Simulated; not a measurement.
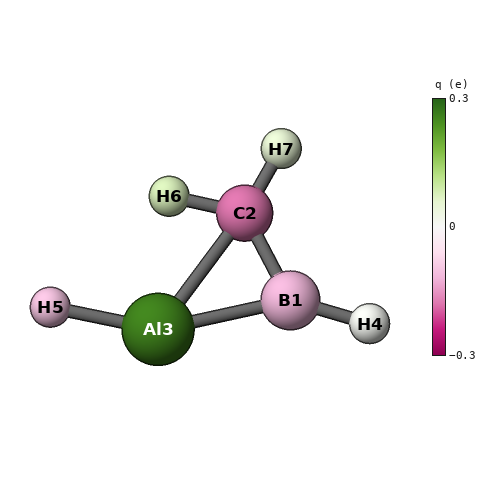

Atoms are coloured by their Mulliken charges. Computed geometry: PBE-D4/def2-SVP optimisation. No frequency run is at hand to confirm it as a minimum. Properties computed with RKS PBE-D4/def2-SVP.

Which atom carries the highest charge (most positive or least negative)?

Al3 (0.26 e).

And the lowest?

C2 (−0.18 e).

List the Mulliken charges.

```
atom  value (e)
  B1      −0.11
  C2      −0.18
 Al3       0.26
  H4       0.01
  H5      −0.10
  H6       0.08
  H7       0.05
```

Mulliken values depend strongly on the basis set and can even reverse the polarity of a bond.

Cost: the run behind this (7 atoms in its input) took 9.5 s of wall time on 2 threads of Arm Neoverse V2. The host was shared, and the program was a development build.
